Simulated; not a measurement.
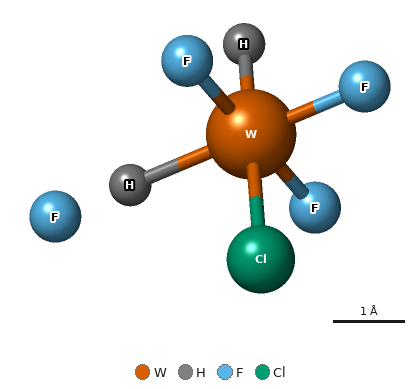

**Figure 1.** The input geometry (ball-and-stick view, seen at a tilt). Sticks mark near contacts. Bond lengths as drawn: Cl–W 2.39 Å, F–W 1.85 Å and H–W 1.72 to 1.97 Å.

Geometry relaxation of WH2ClF4 (part 1 of 2)

The run: geometry relaxation of WH2ClF4, multiplicity 2. Method and program: UKS B3LYP-D4/def2-SVP.

The input holds or restrains some coordinates. It belongs to a series of runs on one base structure; here: pulled along the bonds that form and break, towards end B.

## Input file
```yaml
crystal:
  periodic: [false, false, false]
  atoms:
    - { symbol: W, position_ang: [0.0, 0.0, 0.0] }
    - { symbol: H, position_ang: [0.0, 0.0, 1.97] }
    - { symbol: F, position_ang: [1.85, 0.0, 0.0] }
    - { symbol: H, position_ang: [0.0, 1.72, 0.0] }
    - { symbol: F, position_ang: [-1.85, 0.0, 0.0] }
    - { symbol: Cl, position_ang: [0.0, -2.39, 0.0] }
    - { symbol: F, position_ang: [0.0, 0.0, -1.85] }
    - { symbol: F, position_ang: [0.0, 0.0, 3.19] }
magnetization:
  spin_polarized: true
  initial_magnetization: 1
basis:
  gaussian: { orbitals: def2-SVP }
hamiltonian:
  xc: b3lyp
  dispersion: d4
relax:
  f_tol: 0.15
  max_steps: 25
  restrain:
    - { distance: [1, 7], at: 0.92, k: 30.0 }
    - { distance: [0, 1], at: 2.92, k: 30.0 }
```

Run on 4 threads of INTEL XEON PLATINUM @ 2.30GHz (Emerald Rapids), 24 GiB of memory available, shared host.

Command:
```bash
dft run input.yaml --threads 4 --pin off --max-ram 5120MiB --backend cpu --events-out ev --progress --plain --runs-dir out
```

## The program's output
```
The last accepted step is kept in [file] (removed where the run ends without a failure and the disk answers)
Engine: dft, x86_64-unknown-linux-gnu
Functional definition: B3LYP
  parameter a0 = 0.2
  parameter ax = 0.72
  parameter ac = 0.81
  exchange = (1 - a0 - ax)*slater_x + ax*b88_x + a0*exact_x
  correlation = (1 - ac)*vwn_rpa_c + ac*lyp_c
1190 factors; integrals over basis functions are off by at most 2.8e-4 eV
mean field evaluation 1: about -25224.6426 eV, gradient 5.5e1 eV
mean field evaluation 2: about -24815.6606 eV, gradient 2.2e2 eV
mean field evaluation 4: about -25236.2437 eV, gradient 1.2e1 eV
mean field evaluation 8: about -25237.3125 eV, gradient 2.7e0 eV
mean field evaluation 16: about -25237.4625 eV, gradient 3.1e-2 eV
mean field evaluation 32: about -25237.2743 eV, gradient 5.5e-1 eV
mean field -25237.46255248 eV, -927.4596422370 hartree, gradient 4.2e-5 eV, S^2 0.758384; 4 other end points of the search recorded, 0 dependent functions left out
the calculation of the forces begins
reference -25237.46287334 eV, -927.4596540287 hartree; 35, 34 occupied and 81, 82 virtual orbitals, 1190 factors
relax step   1: F+E_penalty+E_count = -25237.76216291 eV  Δ(F+E_penalty+E_count) = +0.000e0 eV  max|allowed force component| = 5.874e0 eV/Å  E_restraint = 14.88750000 eV  max|allowed force component, restraints' pulls added| = 4.337e1 eV/Å  Δτ_max = 0.0000 Å  (93 SCF iters, accepted)
  distance H 1 - F 7 = 1.2200 Å
  distance W 0 - H 1 = 1.9700 Å
these checks for a lower state are left out or cut short: starts, cluster_reference, orbital_swaps, neighbouring_geometries, increment
1190 factors; integrals over basis functions are off by at most 3.2e-4 eV
mean field -25239.01513941 eV, -927.5166987543 hartree, gradient 3.2e-5 eV, S^2 0.752728; 0 other end points of the search recorded, 0 dependent functions left out
[... from here on the field's lines of each further geometry are left out, up to the last ...]
relax step   2: F+E_penalty+E_count = -25239.31137351 eV  Δ(F+E_penalty+E_count) = -1.549e0 eV  max|allowed force component| = 4.566e0 eV/Å  E_restraint = 5.66167460 eV  max|allowed force component, restraints' pulls added| = 2.558e1 eV/Å  Δτ_max = 0.1933 Å  (55 SCF iters, accepted)
relax step   3: F+E_penalty+E_count = -25239.48564103 eV  Δ(F+E_penalty+E_count) = -1.743e-1 eV  max|allowed force component| = 7.402e0 eV/Å  E_restraint = 1.31686903 eV  max|allowed force component, restraints' pulls added| = 1.002e1 eV/Å  Δτ_max = 0.1948 Å  (70 SCF iters, accepted)
relax step   4: F+E_penalty+E_count = -25240.27238416 eV  Δ(F+E_penalty+E_count) = -7.867e-1 eV  max|allowed force component| = 1.889e0 eV/Å  E_restraint = 0.05732175 eV  max|allowed force component, restraints' pulls added| = 2.117e0 eV/Å  Δτ_max = 0.1956 Å  (70 SCF iters, accepted)
relax step   5: F+E_penalty+E_count = -25240.49766011 eV  Δ(F+E_penalty+E_count) = -2.253e-1 eV  max|allowed force component| = 5.960e-1 eV/Å  E_restraint = 0.00645099 eV  max|allowed force component, restraints' pulls added| = 8.217e-1 eV/Å  Δτ_max = 0.1903 Å  (54 SCF iters, accepted)
relax step   6: F+E_penalty+E_count = -25240.58823387 eV  Δ(F+E_penalty+E_count) = -9.057e-2 eV  max|allowed force component| = 2.160e0 eV/Å  E_restraint = 0.06719082 eV  max|allowed force component, restraints' pulls added| = 3.466e0 eV/Å  Δτ_max = 0.1950 Å  (49 SCF iters, accepted)
relax step   7: F+E_penalty+E_count = -25240.70625812 eV  Δ(F+E_penalty+E_count) = -1.180e-1 eV  max|allowed force component| = 1.990e0 eV/Å  E_restraint = 0.11159645 eV  max|allowed force component, restraints' pulls added| = 3.166e0 eV/Å  Δτ_max = 0.1993 Å  (69 SCF iters, accepted)
relax step   8: F+E_penalty+E_count = -25240.91598352 eV  Δ(F+E_penalty+E_count) = -2.097e-1 eV  max|allowed force component| = 5.390e-1 eV/Å  E_restraint = 0.00713758 eV  max|allowed force component, restraints' pulls added| = 7.924e-1 eV/Å  Δτ_max = 0.2000 Å  (51 SCF iters, accepted)
relax step   9: F+E_penalty+E_count = -25241.04359702 eV  Δ(F+E_penalty+E_count) = -1.276e-1 eV  max|allowed force component| = 3.466e-1 eV/Å  E_restraint = 0.00301032 eV  max|allowed force component, restraints' pulls added| = 5.033e-1 eV/Å  Δτ_max = 0.1951 Å  (51 SCF iters, accepted)
relax step  10: F+E_penalty+E_count = -25241.11243180 eV  Δ(F+E_penalty+E_count) = -6.883e-2 eV  max|allowed force component| = 1.025e0 eV/Å  E_restraint = 0.01357283 eV  max|allowed force component, restraints' pulls added| = 1.884e0 eV/Å  Δτ_max = 0.1995 Å  (69 SCF iters, accepted)
relax step  11: F+E_penalty+E_count = -25241.13915907 eV  Δ(F+E_penalty+E_count) = -2.673e-2 eV  max|allowed force component| = 5.281e-1 eV/Å  E_restraint = 0.00498661 eV  max|allowed force component, restraints' pulls added| = 9.018e-1 eV/Å  Δτ_max = 0.1044 Å  (67 SCF iters, accepted)
relax step  12: F+E_penalty+E_count = -25241.15551982 eV  Δ(F+E_penalty+E_count) = -1.636e-2 eV  max|allowed force component| = 1.327e-1 eV/Å  E_restraint = 0.00287902 eV  max|allowed force component, restraints' pulls added| = 5.295e-1 eV/Å  Δτ_max = 0.0941 Å  (67 SCF iters, accepted)
relax step  13: F+E_penalty+E_count = -25241.17187693 eV  Δ(F+E_penalty+E_count) = -1.636e-2 eV  max|allowed force component| = 2.108e-1 eV/Å  E_restraint = 0.00407562 eV  max|allowed force component, restraints' pulls added| = 7.149e-1 eV/Å  Δτ_max = 0.0950 Å  (114 SCF iters, accepted)
relax step  14: F+E_penalty+E_count = -25241.20325523 eV  Δ(F+E_penalty+E_count) = -3.138e-2 eV  max|allowed force component| = 1.963e0 eV/Å  E_restraint = 0.05659560 eV  max|allowed force component, restraints' pulls added| = 3.699e0 eV/Å  Δτ_max = 0.1946 Å  (74 SCF iters, rejected (line search))
relax step  15: F+E_penalty+E_count = -25241.20589407 eV  Δ(F+E_penalty+E_count) = -3.402e-2 eV  max|allowed force component| = 4.053e-1 eV/Å  E_restraint = 0.00680911 eV  max|allowed force component, restraints' pulls added| = 1.036e0 eV/Å  Δτ_max = 0.0957 Å  (71 SCF iters, accepted)
relax step  16: F+E_penalty+E_count = -25241.25108552 eV  Δ(F+E_penalty+E_count) = -4.519e-2 eV  max|allowed force component| = 3.909e-1 eV/Å  E_restraint = 0.00749777 eV  max|allowed force component, restraints' pulls added| = 9.907e-1 eV/Å  Δτ_max = 0.0975 Å  (73 SCF iters, accepted)
relax step  17: F+E_penalty+E_count = -25241.33133481 eV  Δ(F+E_penalty+E_count) = -8.025e-2 eV  max|allowed force component| = 3.229e-1 eV/Å  E_restraint = 0.00834024 eV  max|allowed force component, restraints' pulls added| = 8.722e-1 eV/Å  Δτ_max = 0.1465 Å  (58 SCF iters, accepted)
relax step  18: F+E_penalty+E_count = -25241.40695354 eV  Δ(F+E_penalty+E_count) = -7.562e-2 eV  max|allowed force component| = 2.528e-1 eV/Å  E_restraint = 0.00535894 eV  max|allowed force component, restraints' pulls added| = 3.422e-1 eV/Å  Δτ_max = 0.2000 Å  (54 SCF iters, accepted)
relax step  19: F+E_penalty+E_count = -25241.40464024 eV  Δ(F+E_penalty+E_count) = +2.313e-3 eV  max|allowed force component| = 2.907e-1 eV/Å  E_restraint = 0.00315932 eV  max|allowed force component, restraints' pulls added| = 3.288e-1 eV/Å  Δτ_max = 0.0788 Å  (49 SCF iters, rejected (line search))
the calculation of the forces begins
reference -25241.09942705 eV, -927.5932949125 hartree; 35, 34 occupied and 81, 82 virtual orbitals, 1190 factors
relax step  20: F+E_penalty+E_count = -25241.41134897 eV  Δ(F+E_penalty+E_count) = -4.395e-3 eV  max|allowed force component| = 3.616e-1 eV/Å  E_restraint = 0.00205782 eV  max|allowed force component, restraints' pulls added| = 1.150e-1 eV/Å  Δτ_max = 0.0378 Å  (52 SCF iters, accepted)
  distance H 1 - F 7 = 0.9305 Å
  distance W 0 - H 1 = 2.9147 Å
1190 factors; integrals over basis functions are off by at most 2.0e-4 eV
mean field evaluation 288: about -25241.0991 eV, gradient 2.5e-3 eV
```

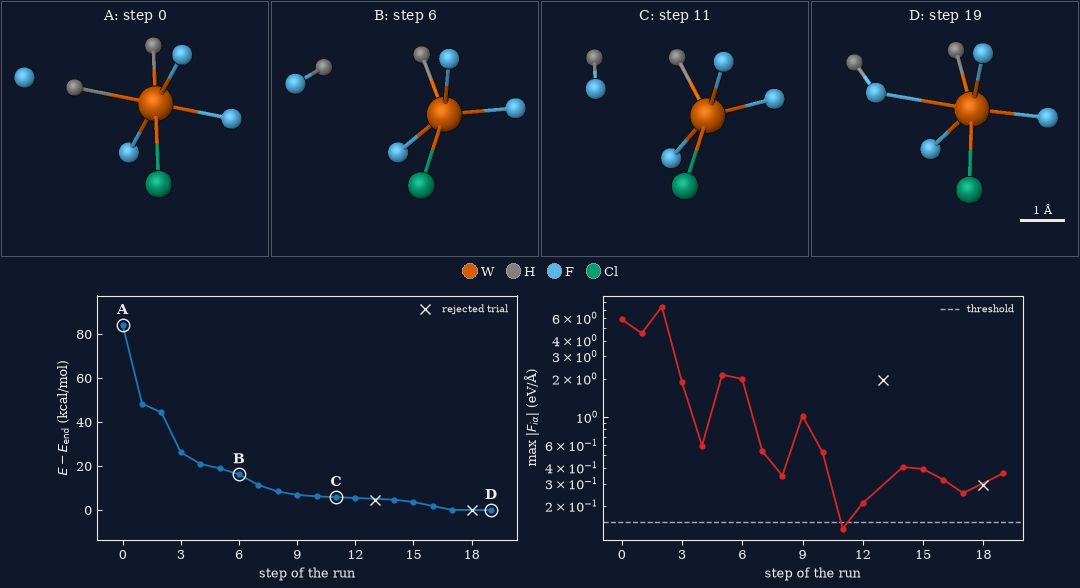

**Figure 2.** Frames of the restrained relaxation (ball-and-stick view, seen at a tilt) above the curves, on which the letters mark them (the first geometry is step 0 here and step 1 in the log).

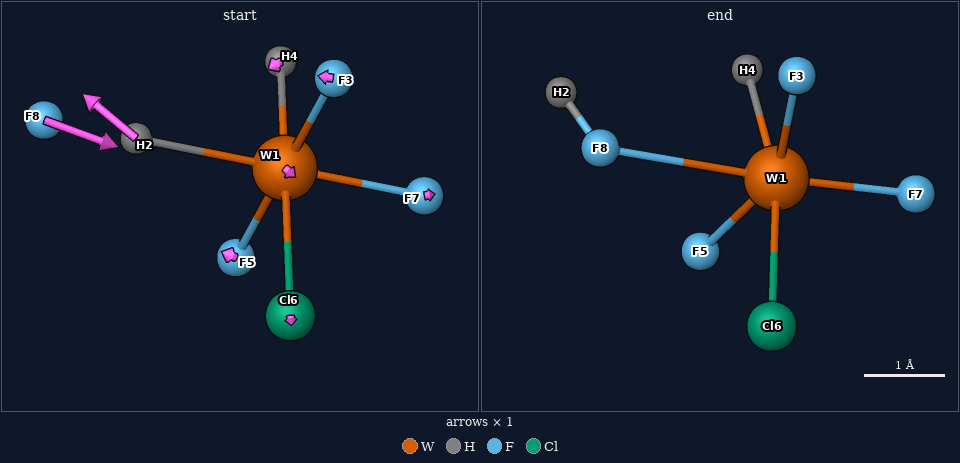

**Figure 3.** Before (left) and after (right) the restrained relaxation, at one scale (ball-and-stick view, seen at a tilt). The pink arrows give the displacements, at true length. After 19 geometry steps the energy has fallen by 84.2 kcal/mol. The largest force component goes from 5.9 to 0.36 eV/Å. The line search rejected the trial steps at points 13, 18 (counted from 0) and went back. The atom that moves furthest after the best rigid fit is F8 (1.02 Å). By element the largest moves are F 1.02 Å, H 0.91 Å, W 0.20 Å, Cl 0.14 Å. Among the contacts that change: W1–H2 1.970 → 2.915 Å, W1–F8 3.190 → 2.341 Å, H2–F8 1.220 → 0.930 Å, W1–H4 1.720 → 1.744 Å. New bonds form: H2–F8 (1.22 → 0.93 Å), W1–F8 (3.19 → 2.34 Å). Bonds break: W1–H2 (1.97 → 2.91 Å). Among the angles that change: F3–W1–F5 180.0° → 155.4°, H4–W1–Cl6 180.0° → 166.5°, F5–W1–F7 90.0° → 102.1°. (Atoms are counted from 1 in the order of the input.)

Timing: the B3LYP-D4/def2-SVP relaxation behind this (8 atoms in its input) took 58 s on 4 threads of Intel Xeon Platinum 8581C (Emerald Rapids). The machine was shared, so the time is rough. The program was a development build.
